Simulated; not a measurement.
# C2H8OSi2: molecular dynamics

The plan is to follow the molecule's vibrations and see whether its bonds hold. The start is relaxed first. Runs: 250 steps of 1 fs under a Langevin thermostat at 1000 K; 250 steps of 0.25 fs under a Langevin thermostat at 100 K. SMILES of the start: [SiH3][SiH]1CCO1.

Method: RKS PBE-D4/6-31G*.

## 1. Starting point

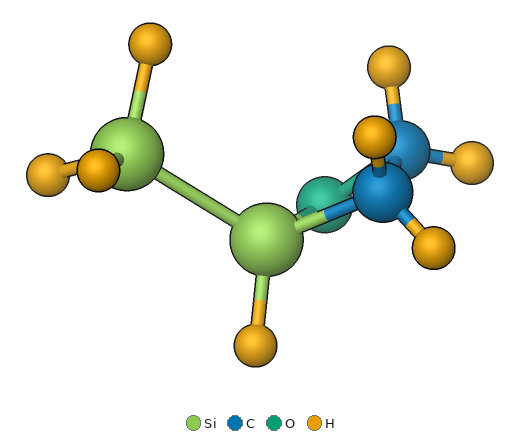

Start, viewed from a chosen angle; silicon green, carbon blue, oxygen teal, hydrogen amber.

As a file:

```xyz
13

Si    0.2714   -1.0758    1.9312
Si    0.2064   -0.8265   -0.3488
C     0.5687    0.8705   -0.9974
C    -0.8578    1.0044   -1.1529
O    -1.2683   -0.4181   -1.0030
H     1.6209   -1.0535    2.4273
H    -0.4225    0.1359    2.5622
H    -0.4239   -2.2564    2.3607
H     0.8411   -1.9065   -1.0838
H     1.1567    0.8927   -1.9027
H     1.0347    1.5808   -0.2622
H    -1.2316    1.3778   -2.1129
H    -1.4754    1.6400   -0.4028
```

## 2. Preparing the start

Contents of input.yaml:

```yaml
crystal:
  periodic: [false, false, false]
  atoms:
    - { symbol: Si, position_ang: [0.2714, -1.0758, 1.9312] }
    - { symbol: Si, position_ang: [0.2064, -0.8265, -0.3488] }
    - { symbol: C, position_ang: [0.5687, 0.8705, -0.9974] }
    - { symbol: C, position_ang: [-0.8578, 1.0044, -1.1529] }
    - { symbol: O, position_ang: [-1.2683, -0.4181, -1.003] }
    - { symbol: H, position_ang: [1.6209, -1.0535, 2.4273] }
    - { symbol: H, position_ang: [-0.4225, 0.1359, 2.5622] }
    - { symbol: H, position_ang: [-0.4239, -2.2564, 2.3607] }
    - { symbol: H, position_ang: [0.8411, -1.9065, -1.0838] }
    - { symbol: H, position_ang: [1.1567, 0.8927, -1.9027] }
    - { symbol: H, position_ang: [1.0347, 1.5808, -0.2622] }
    - { symbol: H, position_ang: [-1.2316, 1.3778, -2.1129] }
    - { symbol: H, position_ang: [-1.4754, 1.64, -0.4028] }
basis:
  gaussian: { orbitals: "6-31G*" }
hamiltonian:
  xc: pbe
  dispersion: d4
relax:
  f_tol: 0.02
  max_steps: 40
```

Started as:

```bash
> dft run input.yaml --threads 2 --pin off --max-ram 3072MiB --backend cpu --events-out ev --progress --plain --runs-dir out
```

The program printed, cut to the lines that bear on the results:

```text
Warning: RAYON_NUM_THREADS=2 ignored (pool sized by the plan → 2); use --threads N
[...]
Functional definition: PBE
[...]
1233 factors; their error is unknown
[...]
mean field -19991.60822449 eV, -734.6780514514 hartree, gradient 1.0e-5 eV, S^2 0.000000; 0 other end points of the search recorded, 0 dependent functions left out
[...]
reference -19991.60826212 eV, -734.6780528343 hartree; 28, 28 occupied and 71, 71 virtual orbitals, 1233 factors
relax step   1: F+E_penalty+E_count = -19991.91215153 eV  Δ(F+E_penalty+E_count) = +0.000e0 eV  max|allowed force component| = 4.125e0 eV/Å  Δτ_max = 0.0000 Å  (28 SCF iters, accepted)
[...]
relax step   3: F+E_penalty+E_count = -19992.44961729 eV  Δ(F+E_penalty+E_count) = -8.073e-2 eV  max|allowed force component| = 2.910e-1 eV/Å  Δτ_max = 0.0718 Å  (31 SCF iters, accepted)
[...]
relax step   5: F+E_penalty+E_count = -19992.46178877 eV  Δ(F+E_penalty+E_count) = -2.911e-3 eV  max|allowed force component| = 3.348e-2 eV/Å  Δτ_max = 0.0363 Å  (32 SCF iters, accepted)
[...]
relax step   7: F+E_penalty+E_count = -19992.46401063 eV  Δ(F+E_penalty+E_count) = -1.006e-3 eV  max|allowed force component| = 8.503e-2 eV/Å  Δτ_max = 0.0650 Å  (31 SCF iters, accepted)
[...]
relax step   9: F+E_penalty+E_count = -19992.46546427 eV  Δ(F+E_penalty+E_count) = -9.076e-4 eV  max|allowed force component| = 2.368e-2 eV/Å  Δτ_max = 0.0189 Å  (32 SCF iters, accepted)
[...]
1233 factors; their error is unknown
[...]
mean field -19992.17127732 eV, -734.6987432612 hartree, gradient 3.0e-5 eV, S^2 0.000000; 1 other end points of the search recorded, 0 dependent functions left out
[...]
reference -19992.17131505 eV, -734.6987446477 hartree; 28, 28 occupied and 71, 71 virtual orbitals, 1233 factors
Total energy: -19992.46557787 eV, -734.7095586068 hartree
Atom 0 at     0.304026    -1.125648     2.014802 Å, force    -0.000952    -0.002598     0.002453 eV/Å
Atom 1 at     0.170937    -0.752078    -0.304949 Å, force    -0.002402     0.003231     0.007358 eV/Å
Atom 2 at     0.576914     0.989071    -0.955747 Å, force     0.011034     0.002139    -0.003720 eV/Å
Atom 3 at    -0.943977     1.006044    -1.290508 Å, force    -0.000181    -0.006385     0.001751 eV/Å
Atom 4 at    -1.384026    -0.332241    -0.881378 Å, force    -0.004569     0.003341    -0.004364 eV/Å
Atom 5 at     1.738251    -1.341905     2.415431 Å, force     0.000159     0.000137    -0.000802 eV/Å
Atom 6 at    -0.212562     0.068078     2.766923 Å, force     0.000634    -0.000351    -0.000377 eV/Å
Atom 7 at    -0.485101    -2.330617     2.441490 Å, force     0.000451     0.000302     0.000798 eV/Å
Atom 8 at     0.789387    -1.915524    -1.041311 Å, force     0.001093     0.000843    -0.002502 eV/Å
Atom 9 at     1.232202     1.034673    -1.839015 Å, force    -0.004042     0.003076     0.001949 eV/Å
Atom 10 at     0.892685     1.751234    -0.227877 Å, force     0.001802    -0.002496    -0.000046 eV/Å
Atom 11 at    -1.156287     1.145712    -2.365635 Å, force    -0.000929    -0.001866    -0.003838 eV/Å
Atom 12 at    -1.502048     1.768501    -0.717325 Å, force    -0.002097     0.000626     0.001340 eV/Å
Dipole moment:     0.283821     0.255919    -0.075323 e Å
```

Run time: 42 s. Hardware: 2 threads of Arm Neoverse N1, shared host; peak memory 0.14 GiB.

Step by step:

```tsv
step	energy from step 1 (eV)	largest force component (eV/Å)
1	0.0000	4.1254
2	-0.4567	2.0576
3	-0.5375	0.2910
4	-0.5467	0.1322
5	-0.5496	0.0335
6	-0.5509	0.0582
7	-0.5519	0.0850
8	-0.5524	0.0706
9	-0.5533	0.0237
10	-0.5534	0.0110
```

Step 1 is the start.

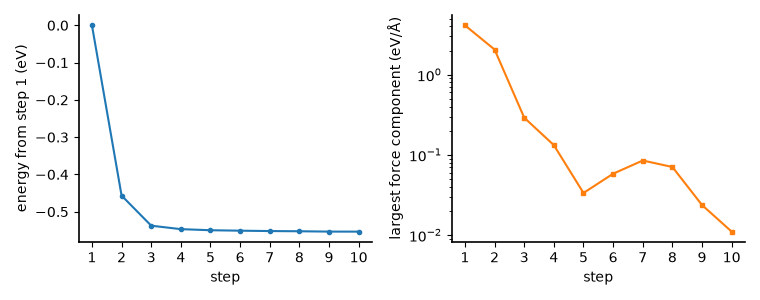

Energy and largest force along the relaxation.

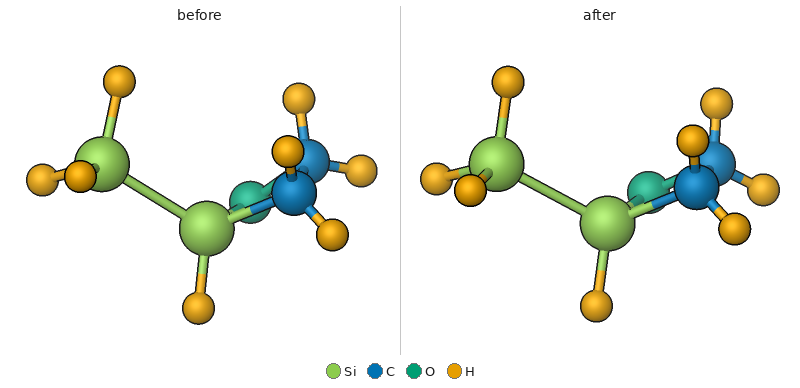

The structure before (left) and after (right), drawn at the same scale.

After: Bond lengths: Si1–Si2 2.353 Å, Si2–C3 1.903 Å, C3–C4 1.557 Å, Si2–O5 1.711 Å, C4–O5 1.467 Å, Si1–H6 1.505 Å, Si1–H7 1.503 Å, Si1–H8 1.502 Å, Si2–H9 1.509 Å, C3–H10 1.101 Å, C3–H11 1.100 Å, C4–H12 1.105 Å, C4–H13 1.105 Å. Angles (14 of 25 angles, heavy atoms first): Si1–Si2–C3 118.1°, Si1–Si2–O5 115.0°, C3–Si2–O5 81.6°, Si2–C3–C4 82.8°, C3–C4–O5 102.9°, Si2–O5–C4 92.6°, Si1–Si2–H9 109.6°, C3–Si2–H9 116.8°, O5–Si2–H9 113.4°, Si2–Si1–H6 109.8°, Si2–Si1–H7 110.4°, Si2–Si1–H8 112.2°, Si2–C3–H10 116.1°, Si2–C3–H11 118.0°.

## 3. Run 1

250 steps of 1 fs under a Langevin thermostat at 1000 K, from the relaxed start.

Contents of input.yaml:

```yaml
crystal:
  periodic: [false, false, false]
  atoms:
    - { symbol: Si, position_ang: [0.304026, -1.125648, 2.014802] }
    - { symbol: Si, position_ang: [0.170937, -0.752078, -0.304949] }
    - { symbol: C, position_ang: [0.576914, 0.989071, -0.955747] }
    - { symbol: C, position_ang: [-0.943977, 1.006044, -1.290508] }
    - { symbol: O, position_ang: [-1.384026, -0.332241, -0.881378] }
    - { symbol: H, position_ang: [1.738251, -1.341905, 2.415431] }
    - { symbol: H, position_ang: [-0.212562, 0.068078, 2.766923] }
    - { symbol: H, position_ang: [-0.485101, -2.330617, 2.44149] }
    - { symbol: H, position_ang: [0.789387, -1.915524, -1.041311] }
    - { symbol: H, position_ang: [1.232202, 1.034673, -1.839015] }
    - { symbol: H, position_ang: [0.892685, 1.751234, -0.227877] }
    - { symbol: H, position_ang: [-1.156287, 1.145712, -2.365635] }
    - { symbol: H, position_ang: [-1.502048, 1.768501, -0.717325] }
basis:
  gaussian: { orbitals: "6-31G*" }
hamiltonian:
  xc: pbe
  dispersion: d4
md:
  timestep: 1.0
  n_steps: 250
  ensemble: nvt_langevin
  temperature: 1000.0
  initial_velocities: maxwell_boltzmann
  seed: 334722
  friction: 0.001
```

Started as:

```bash
> dft run input.yaml --threads 2 --pin off --max-ram 3072MiB --backend cpu --events-out ev --progress --plain --runs-dir out
```

The program printed, cut to the lines that bear on the results:

```text
Warning: RAYON_NUM_THREADS=2 ignored (pool sized by the plan → 2); use --threads N
[...]
[... 1 set-up line as earlier in the session ...]
[...]
1233 factors; their error is unknown
[...]
mean field -19992.17125914 eV, -734.6987425929 hartree, gradient 2.5e-5 eV, S^2 0.000000; 0 other end points of the search recorded, 0 dependent functions left out
[...]
reference -19992.17129673 eV, -734.6987439746 hartree; 28, 28 occupied and 71, 71 virtual orbitals, 1233 factors
md step     0: t =     0.00 fs  T =   923.1 K  F+E_penalty+E_count = -19992.46552197 eV  E_kin = 1.551120 eV  (29 SCF iters)
[...]
md step    18: t =    18.00 fs  T =   629.1 K  F+E_penalty+E_count = -19991.76635619 eV  E_kin = 1.057188 eV  (30 SCF iters, 3 dispersion substeps)
[...]
md step    36: t =    36.00 fs  T =   695.7 K  F+E_penalty+E_count = -19991.68323424 eV  E_kin = 1.168968 eV  (31 SCF iters, 5 dispersion substeps)
[...]
md step    54: t =    54.00 fs  T =   708.7 K  F+E_penalty+E_count = -19991.60946560 eV  E_kin = 1.190945 eV  (32 SCF iters, 5 dispersion substeps)
[...]
md step    72: t =    72.00 fs  T =   721.0 K  F+E_penalty+E_count = -19991.52061514 eV  E_kin = 1.211494 eV  (31 SCF iters, 5 dispersion substeps)
md step    73: t =    73.00 fs  T =   734.6 K  F+E_penalty+E_count = -19991.57223249 eV  E_kin = 1.234387 eV  (32 SCF iters, 5 dispersion substeps)
```

## 4. The output, continued: dynamics from the start

The log, continued, cut to the lines that bear on the results:

```text
md step    74: t =    74.00 fs  T =   788.5 K  F+E_penalty+E_count = -19991.63006242 eV  E_kin = 1.324916 eV  (32 SCF iters, 5 dispersion substeps)
[...]
md step    99: t =    99.00 fs  T =   722.3 K  F+E_penalty+E_count = -19991.55305999 eV  E_kin = 1.213771 eV  (32 SCF iters, 5 dispersion substeps)
[...]
md step   124: t =   124.00 fs  T =   657.5 K  F+E_penalty+E_count = -19991.40549739 eV  E_kin = 1.104792 eV  (32 SCF iters, 5 dispersion substeps)
[...]
md step   149: t =   149.00 fs  T =   483.5 K  F+E_penalty+E_count = -19991.21177811 eV  E_kin = 0.812414 eV  (32 SCF iters, 5 dispersion substeps)
[...]
md step   172: t =   172.00 fs  T =   476.3 K  F+E_penalty+E_count = -19991.30431975 eV  E_kin = 0.800352 eV  (32 SCF iters, 5 dispersion substeps)
md step   173: t =   173.00 fs  T =   481.7 K  F+E_penalty+E_count = -19991.29905757 eV  E_kin = 0.809521 eV  (32 SCF iters, 5 dispersion substeps)
```

## 5. The output, continued: dynamics from the start

Output, continued, cut to the lines that bear on the results:

```text
md step   174: t =   174.00 fs  T =   521.6 K  F+E_penalty+E_count = -19991.39155242 eV  E_kin = 0.876569 eV  (32 SCF iters, 5 dispersion substeps)
[...]
md step   193: t =   193.00 fs  T =   476.4 K  F+E_penalty+E_count = -19991.31693813 eV  E_kin = 0.800541 eV  (32 SCF iters, 5 dispersion substeps)
[...]
md step   212: t =   212.00 fs  T =   570.2 K  F+E_penalty+E_count = -19991.59821628 eV  E_kin = 0.958134 eV  (32 SCF iters, 5 dispersion substeps)
[...]
md step   231: t =   231.00 fs  T =   637.4 K  F+E_penalty+E_count = -19991.67982584 eV  E_kin = 1.071096 eV  (31 SCF iters, 3 dispersion substeps)
[...]
md step   249: t =   249.00 fs  T =   522.8 K  F+E_penalty+E_count = -19991.57214818 eV  E_kin = 0.878516 eV  (32 SCF iters, 3 dispersion substeps)
[...]
Atom 3 at    -0.788181     1.498060    -0.964744 Å, force     0.797095     3.874064    -0.187037 eV/Å
Atom 4 at    -1.470567     0.408611    -0.366714 Å, force     0.009523     0.016139    -0.521463 eV/Å
Atom 5 at     2.150050    -0.635503     2.494381 Å, force    -0.083118    -0.356430    -0.026021 eV/Å
Atom 6 at     0.463696     0.891624     2.926335 Å, force    -0.256819     0.596160     0.267049 eV/Å
Atom 7 at    -0.288173    -1.452954     2.923578 Å, force     0.836407     0.560136    -0.181923 eV/Å
Atom 8 at    -0.308776    -1.769789    -0.297217 Å, force     0.341283    -1.007314    -0.610363 eV/Å
Atom 9 at     1.268246     0.702390    -2.020921 Å, force    -1.007675     0.779268     0.512888 eV/Å
Atom 10 at     1.433633     1.791853    -0.478073 Å, force    -1.053885    -1.533764    -1.100968 eV/Å
Atom 11 at    -1.149192     1.982437    -1.949323 Å, force    -0.272787    -1.392304     0.850569 eV/Å
Atom 12 at    -0.844967     2.464757    -0.242317 Å, force     0.283396    -1.798426    -1.082463 eV/Å
Dipole moment:     0.392993     0.098236    -0.246674 e Å
```

Wall time 16 min (2 threads of Arm Neoverse N1, shared host); peak memory 0.15 GiB.

## 6. What the atoms did

One step in 18; energies are changes from step 0:

```tsv
time (fs)	T (K)	potential energy change (meV/atom)
0.0	923	0.0
18.0	629	53.8
36.0	696	60.2
54.0	709	65.9
72.0	721	72.7
90.0	612	86.5
108.0	776	67.8
126.0	639	85.5
144.0	782	58.8
162.0	530	85.8
180.0	641	64.9
198.0	465	87.6
216.0	500	77.7
234.0	654	57.1
250.0	516	69.8
```

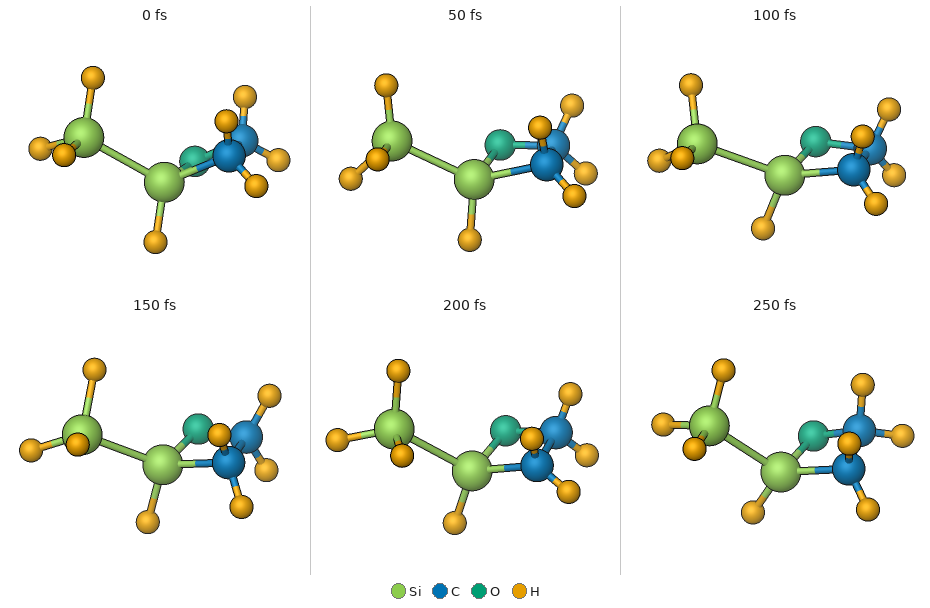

The system at six times, viewed from a chosen angle. Sticks join atoms within a bonding distance in each frame.

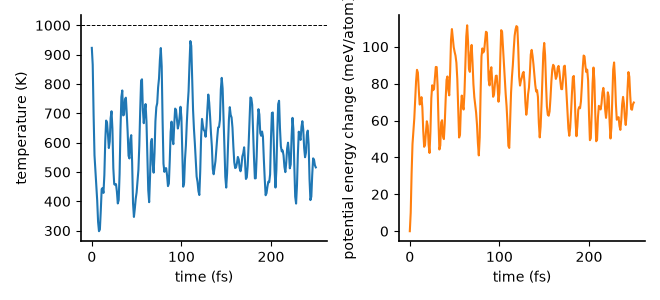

Traces against time; each panel has its own scale. The dashed line is the set temperature.

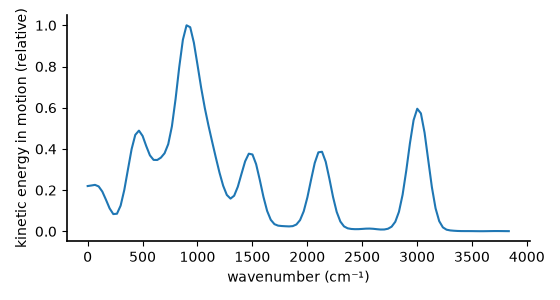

Power spectrum of the mass-weighted velocities; a run of 250 fs resolves no finer than about 270 cm⁻¹.

Maxima of the velocity power spectrum (cm⁻¹, relative height; resolution about 270 cm⁻¹): 470 (49), 900 (100), 1470 (38), 2130 (39), 3000 (60).

## 7. Snapshots as a file

Positions (Å) and forces (eV/Å):

```xyz
13
time_fs=31.0 T=494 dE=1.0236
Si    0.310   -1.189    1.987   -0.626   -0.278   -0.416
Si    0.153   -0.671   -0.318    0.393   -0.401    1.853
C     0.510    1.000   -1.097    3.788    0.449   -0.993
C    -0.925    0.988   -1.398   -2.149   -2.423   -1.284
O    -1.413   -0.185   -0.593   -1.151    0.685   -0.689
H     1.730   -1.302    2.469   -0.172   -0.008    0.322
H    -0.618   -0.251    2.640    0.263    1.004    0.500
H    -0.627   -2.330    2.368    0.681   -0.385   -0.354
H     0.602   -1.901   -0.962    0.355   -0.588   -0.863
H     1.177    0.840   -2.063   -0.783    0.933    1.875
H     0.815    1.849   -0.352   -0.122   -1.320   -1.575
H    -1.352    0.830   -2.434    1.077   -0.034    0.314
H    -1.392    1.852   -1.092   -1.554    2.365    1.309
13
time_fs=62.0 T=553 dE=1.1777
Si    0.286   -1.200    2.006    0.394   -1.301   -0.838
Si    0.120   -0.597   -0.250   -1.557    0.319    1.630
C     0.502    0.985   -1.168    4.862    0.423   -1.220
C    -0.936    1.037   -1.464   -2.177   -1.132    0.323
O    -1.470    0.020   -0.472    0.072    0.356   -0.588
H     1.809   -1.268    1.952   -0.189   -0.091    0.846
H    -0.434   -0.514    3.057    0.022    1.207    0.675
H    -0.371   -2.551    2.344    0.584    0.119   -0.556
H     0.556   -1.817   -0.971    0.161   -0.335   -0.465
H     1.163    0.603   -2.075   -0.916    1.245    1.327
H     0.983    1.945   -0.685   -0.793   -1.798   -0.833
H    -1.249    0.539   -2.436    0.278    1.492    0.344
H    -1.290    2.059   -1.197   -0.741   -0.503   -0.645
13
time_fs=94.0 T=712 dE=0.9643
Si    0.391   -1.166    2.096    0.015   -1.290   -0.524
Si   -0.018   -0.490   -0.155    0.238   -0.449   -0.465
C     0.594    0.977   -1.258    1.845    0.096    1.052
C    -0.907    1.138   -1.474   -1.526    1.971   -1.296
O    -1.552    0.162   -0.533    0.503    2.039   -0.259
H     1.750   -1.246    2.765   -0.153    0.056   -0.342
H    -0.427   -0.233    2.807   -0.715    0.957    0.986
H    -0.343   -2.540    2.250    0.555    0.746   -0.130
H    -0.139   -1.767   -0.893    0.562   -0.616   -0.264
H     1.360    0.842   -2.080   -1.070   -0.229    0.332
H     1.035    1.833   -0.631   -0.692   -0.886   -0.579
H    -1.365    0.974   -2.492    0.807   -0.627    0.425
H    -1.122    2.300   -1.417   -0.368   -1.768    1.065
13
time_fs=125.0 T=642 dE=1.0825
Si    0.394   -1.019    2.162    1.876   -1.843   -2.127
Si   -0.083   -0.524   -0.142   -0.485    2.591    0.052
C     0.662    0.995   -1.164   -2.517   -1.116    1.235
C    -0.876    1.289   -1.457    0.587    0.643    2.239
O    -1.554    0.361   -0.452    0.788    0.391   -0.361
H     1.940   -0.972    2.056   -0.432    0.084   -0.146
H     0.278   -0.243    3.349   -0.820    0.816    1.171
H     0.317   -2.558    2.272   -0.426    0.662    0.352
H     0.205   -1.647   -1.023   -0.093   -1.201   -0.204
H     1.197    0.721   -2.038    1.063   -0.115   -0.982
H     1.117    1.702   -0.506    0.648    0.975    0.226
H    -1.138    0.834   -2.411   -0.300    0.783   -0.698
H    -1.148    2.455   -1.245    0.111   -2.671   -0.758
13
time_fs=156.0 T=686 dE=0.8442
Si    0.517   -0.902    2.103    0.530   -1.151    0.893
Si   -0.130   -0.466   -0.061    0.014    1.033   -0.861
C     0.713    0.946   -1.045   -2.796    0.047    1.681
C    -0.817    1.358   -1.314    1.267   -1.947   -0.156
O    -1.556    0.446   -0.436    0.369    0.092    1.018
H     1.940   -0.788    2.637   -0.138    0.184   -0.612
H    -0.184    0.250    2.655   -0.555    0.471    0.917
H     0.153   -2.302    2.673   -0.237    0.819   -0.303
H    -0.134   -1.680   -0.837   -0.077   -1.185   -0.654
H     1.261    0.616   -1.864    1.123   -0.503   -2.038
H     1.308    1.562   -0.410    0.472    1.108    0.526
H    -1.077    1.023   -2.297    0.035   -0.382   -1.395
H    -1.192    2.358   -1.322   -0.007    1.413    0.984
13
time_fs=188.0 T=633 dE=0.8555
Si    0.556   -0.746    2.241    0.079   -1.585   -1.148
Si   -0.131   -0.479   -0.136    1.679    0.804    1.945
C     0.742    0.968   -1.056   -2.120    0.260    2.490
C    -0.803    1.436   -1.170    2.149   -2.690   -2.406
O    -1.464    0.465   -0.390   -1.723   -0.380    0.613
H     2.052   -0.852    2.186    0.195    0.350    0.036
H     0.112    0.346    3.094   -0.176    0.627    0.572
H     0.275   -2.135    2.906   -0.238    0.839   -0.399
H    -0.207   -1.810   -0.596   -0.152   -1.808   -0.992
H     1.449    0.988   -1.834    0.665   -0.196   -1.748
H     1.212    1.510   -0.224    0.108    0.357    0.128
H    -1.127    1.350   -2.214   -0.065   -0.069   -0.439
H    -1.095    2.356   -0.855   -0.399    3.491    1.349
13
time_fs=219.0 T=600 dE=0.7988
Si    0.616   -0.586    2.193   -0.618   -2.351    0.067
Si   -0.049   -0.452    0.002   -0.226    1.751    0.545
C     0.745    0.993   -0.941    0.130    1.351    1.101
C    -0.781    1.483   -1.067    2.033   -0.156   -0.389
O    -1.475    0.462   -0.361   -0.639   -1.556    0.079
H     2.074   -0.895    2.002    0.108    0.309    0.322
H     0.165    0.637    2.793    0.081    1.190    0.691
H    -0.019   -1.760    3.012    0.456    0.685   -0.410
H     0.242   -1.642   -0.777   -0.156   -1.011   -0.517
H     1.177    0.402   -1.760    0.069    0.933   -0.731
H     1.419    1.851   -0.550   -0.627   -1.622   -0.490
H    -0.971    1.542   -2.166   -0.797    0.239    0.495
H    -0.963    2.405   -0.477    0.186    0.237   -0.762
13
time_fs=250.0 T=516 dE=0.9069
Si    0.679   -0.403    2.270   -0.688   -0.782   -0.255
Si    0.021   -0.378   -0.033   -0.113    0.544    1.421
C     0.738    1.042   -1.073    1.207    0.500    0.913
C    -0.788    1.498   -0.965    0.797    3.874   -0.187
O    -1.471    0.409   -0.367    0.009    0.016   -0.521
H     2.150   -0.635    2.494   -0.083   -0.356   -0.026
H     0.464    0.892    2.926   -0.257    0.596    0.267
H    -0.288   -1.453    2.924    0.836    0.560   -0.182
H    -0.309   -1.770   -0.297    0.341   -1.007   -0.610
H     1.268    0.702   -2.021   -1.008    0.779    0.513
H     1.434    1.792   -0.478   -1.054   -1.534   -1.101
H    -1.149    1.982   -1.949   -0.273   -1.392    0.851
H    -0.845    2.465   -0.242    0.283   -1.798   -1.083
```

Reading of run 1. Against a set 1000 K the second half averages 585 K with a spread of 92 K; 74 meV/atom has gone into potential energy, and a thermostat that acts over some 1000 fs has not made it up in 250 fs. The bonding pattern survives the run.

(Part 1 of 2 ends here.)
